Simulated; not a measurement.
**RbCu: from a guess to a relaxed structure**

Aim: relax a trial structure of RbCu and see where it ends.

Computed with an electronic-structure code (DFT PBE, scalar-relativistic, plane waves, PAW, unless a step's input says otherwise).

## (1) The structure to begin with

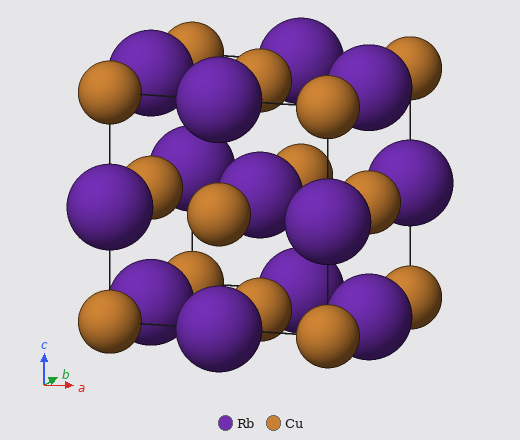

Start, viewed slightly off an axis; rubidium purple, copper orange. Atoms on the faces are drawn again on the opposite ones. The cell drawn here is the conventional one.

Coordinates:

```cif
data_structure
_symmetry_space_group_name_H-M 'P 1'
_symmetry_Int_Tables_number 1
_cell_length_a 3.8349
_cell_length_b 3.8349
_cell_length_c 3.8349
_cell_angle_alpha 60.000
_cell_angle_beta 60.000
_cell_angle_gamma 60.000
_cell_volume 39.88
loop_
_atom_site_label
_atom_site_type_symbol
_atom_site_fract_x
_atom_site_fract_y
_atom_site_fract_z
_atom_site_occupancy
Rb1 Rb 0.50000 0.50000 0.50000 1
Cu1 Cu 0.00000 0.00000 0.00000 1
```

Recipe of the guess: random cell by space group and Wyckoff sites (Fm-3m, No. 225). Its size is a rough estimate.

## (2) The guess as it stands, on a coarse mesh

File input.yaml:

```yaml
crystal:
  lattice:
    - [0.0, 2.71165399, 2.71165399]
    - [2.71165399, 0.0, 2.71165399]
    - [2.71165399, 2.71165399, 0.0]
  atoms:
    - { symbol: Rb, position: [0.5, 0.5, 0.5] }
    - { symbol: Cu, position: [0.0, 0.0, 0.0] }
basis:
  ecutwfc: 420
kpoints:
  mp_grid: { grid: [6, 6, 6] }
hamiltonian:
  xc: pbe
scf:
  occupations: { method: gaussian, width: 0.1 }
  lower_state_search: "off"
output:
  forces: true
  stress: true
  eigenvalues: true
```

Command:

```bash
$ dft run input.yaml --threads 1 --pin off --max-ram 2560MiB --backend cpu --events-out ev --progress --plain --runs-dir out
```

The log of the run:

```text
Warning: RAYON_NUM_THREADS=1 ignored (pool sized by the plan → 1); use --threads N
Engine: dft, aarch64-unknown-linux-gnu
Pseudopotentials: kind: paw
Pseudopotential: Rb, paw, valence charge 9, recommended cutoff 420 eV (normal), Rb.paw
Pseudopotential: Cu, paw, valence charge 19, recommended cutoff 420 eV (normal), Cu.paw
Functional definition: PBE
  parameter kappa = 0.804
  parameter beta = 0.06672455060314922
  exchange = pbe_x(kappa = kappa, mu = beta*pi^2/3)
  correlation = pbe_c(beta = beta)
Crystal: 2 atoms, lattice volume = 39.878 Å³
Basis set: ecut = 420 eV, 749 PW (Γ), exchange–correlation on 54×54×54 points (8 copies of the dense FFT grid, shifted against one another)
Bands: 18, of which v1, the nominal top of the filled ones, is band 14 counted from 1 (13 counted from 0)
Symmetry: 48 space group operations
Space group: Fm-3m (ITA 225), of the structure as read, at distance tolerance 3.4e-5 Å
k-points: 16 of 216
Non-local potential: Rb, projectors of the file, l = 0: 3, l = 1: 2, l = 2: 2
Non-local potential: Cu, projectors of the file, l = 0: 3, l = 1: 2, l = 2: 3, l = 3: 1
PAW form: soft (Blöchl's): semilocal exchange-correlation on the pseudo side does not see the compensation charge
PAW one-centre angular grid: Rb, 110 points (default); XC on 64 Gauss nodes
PAW one-centre angular grid: Cu, 590 points (default); XC on 64 Gauss nodes
Initial density: superposition of atomic densities (neutral atoms: chi_scale 0, normalization atom), corrected by the library's trained network
Initial wavefunctions: pseudopotential atomic-orbital guess
Functional: x = pbe(κ = 0.804, μ = 0.2195149727645171), c = pbe(β = 0.06672455060314922)
SCF iter   1: F=—  HF=-9889.122634 eV  |F-HF|=—  |Δ(HF+E_count)|=         —  Δρ=3.60e-3  dr2=4.90e-3  ethr=1.77e-3  ⟨swp⟩=5.9  Hψ=1537  notcnv=0
preconditioner: auto → none  [insulator: Δε(μ)=1.171 eV  Ē_g=9.695 eV  σ=0.100 eV  W_gap=1.00  n_scr=14 (ndim 8)  ℏωp=24.9 eV  f_vac=0.000  D(μ)=0.00/eV (n_scr^D=0)  ε∞_Penn≈7.6]
SCF iter   2: F=—  HF=-9889.122105 eV  |F-HF|=—  |Δ(HF+E_count)|=   5.29e-4  Δρ=8.86e-4  dr2=3.83e-4  ethr=1.75e-5  ⟨swp⟩=2.1  Hψ=521  notcnv=0
SCF iter   3: F=—  HF=-9889.122101 eV  |F-HF|=—  |Δ(HF+E_count)|=   4.18e-6  Δρ=4.52e-4  dr2=6.70e-5  ethr=1.37e-6  ⟨swp⟩=2.4  Hψ=491  notcnv=0
SCF iter   4: F=—  HF=-9889.122104 eV  |F-HF|=—  |Δ(HF+E_count)|=   2.91e-6  Δρ=2.03e-4  dr2=1.00e-5  ethr=2.39e-7  ⟨swp⟩=2.0  Hψ=383  notcnv=0
SCF iter   5: F=—  HF=-9889.122105 eV  |F-HF|=—  |Δ(HF+E_count)|=   1.74e-6  Δρ=1.58e-4  dr2=8.13e-6  ethr=3.57e-8  ⟨swp⟩=2.0  Hψ=384  notcnv=0
SCF iter   6: F=—  HF=-9889.122104 eV  |F-HF|=—  |Δ(HF+E_count)|=   9.75e-7  Δρ=9.77e-5  dr2=3.04e-6  ethr=2.90e-8  ⟨swp⟩=1.0  Hψ=288  notcnv=0
SCF iter   7: F=—  HF=-9889.122104 eV  |F-HF|=—  |Δ(HF+E_count)|=   5.08e-7  Δρ=2.88e-5  dr2=2.63e-7  ethr=1.09e-8  ⟨swp⟩=2.0  Hψ=329  notcnv=0
SCF iter   8: F=-9889.122104 eV  HF=-9889.122104 eV  |F-HF|=2.88e-9  |Δ(HF+E_count)|=   4.56e-8  Δρ=3.17e-6  dr2=3.00e-9  ethr=3.57e-10  ⟨swp⟩=4.9  Hψ=1046  notcnv=0
SCF 1 converged in 8 iterations: F = -9889.122104 eV  dr2 = 3.00e-9
SCF converged after 8 iterations
Free energy (F): -9889.122104 eV
Harris-Foulkes:  -9889.122104 eV  (|F-HF|=2.88e-9)
Internal energy: -9889.122104 eV  (E = F + TS)
E sigma→0 (E₀):  -9889.122104 eV
Fermi energy:    11.705666 eV
--- Per-component energies (eV) ---
  E_band       = -476.898307
  E_kinetic    = 503.174959
  E_local      = -5741.111219  (includes V_loc(G=0)·N_el)
  E_nonlocal   = 569.770893
  E_hartree    = 2472.623639
  E_xc         = -222.105779
  E_vxc        = -255.237953  (∫ρ·V_xc dr)
  E_paw        = -4286.371223  (= ΣΔE_a)
  E_vpaw       = -498.747915  (= ΣTr[D̂ρ^β])
  E_aug_tail   = 0.000275  (compensation charges beyond the density's cutoff)
  E_ewald      = -3185.103649
  E_smearing   = -0.000000  (= −TS)
  E_closure    = -0.000000  (closes the sum)
  Σ components = -9889.122104   (vs F -9889.122104, Δ=0.00e0)
--- Forces (eV/Å), atoms counted from 1 ---
  atom   1  Rb    -0.00000000     0.00000000    -0.00000000
  atom   2  Cu    -0.00000000     0.00000000     0.00000000
  max |Σ_I F_I| component: 3.16e-30 eV/Å
--- Stress (GPa, compression-positive) ---
       28.871322       0.000000       0.000000
        0.000000      28.871322      -0.000000
       -0.000000      -0.000000      28.871322
  P = ⅓ Tr σ = 28.8713 GPa (288.713 kbar)
--- Band table (eV; the first three rows and the last of 16) ---
  k-point 0: bands = ["-100.9258", "-58.3261", "-58.3261", "-58.3261", "-15.9285", "0.3721", "0.3721", "0.3721", "7.3323", "8.4684", "8.4684", "8.4789", "8.4789", "8.4789", "17.1645", "17.1645", "17.1645", "19.7149"]
  k-point 1: bands = ["-100.9259", "-58.3262", "-58.3261", "-58.3261", "-15.8852", "-0.0998", "0.3015", "0.3015", "8.1481", "8.5417", "8.5623", "8.5623", "8.6253", "8.6253", "15.5379", "16.6234", "16.6234", "18.2809"]
  k-point 2: bands = ["-100.9259", "-58.3264", "-58.3261", "-58.3261", "-15.7967", "-0.8749", "0.1666", "0.1666", "8.6542", "8.7361", "8.7361", "8.9577", "8.9577", "9.8663", "13.5511", "15.0556", "15.0556", "19.4232"]
  k-point 15: bands = ["-100.9258", "-58.3264", "-58.3263", "-58.3263", "-15.7051", "-0.7478", "-0.3441", "-0.2382", "8.3680", "8.7255", "8.8113", "8.8303", "8.9371", "10.2284", "14.3230", "14.5865", "15.4489", "19.2563"]
```

Run time: 1.1 s. Hardware: 1 thread of Arm Neoverse V1, shared host; peak memory 0.28 GiB.

The probe gives pressure 28.9 GPa, largest force 0.00 eV/Å, gap on this mesh 1.17 eV. A guess like this is first relaxed loosely on the coarse mesh.

(Part 1 of 4 ends here.)
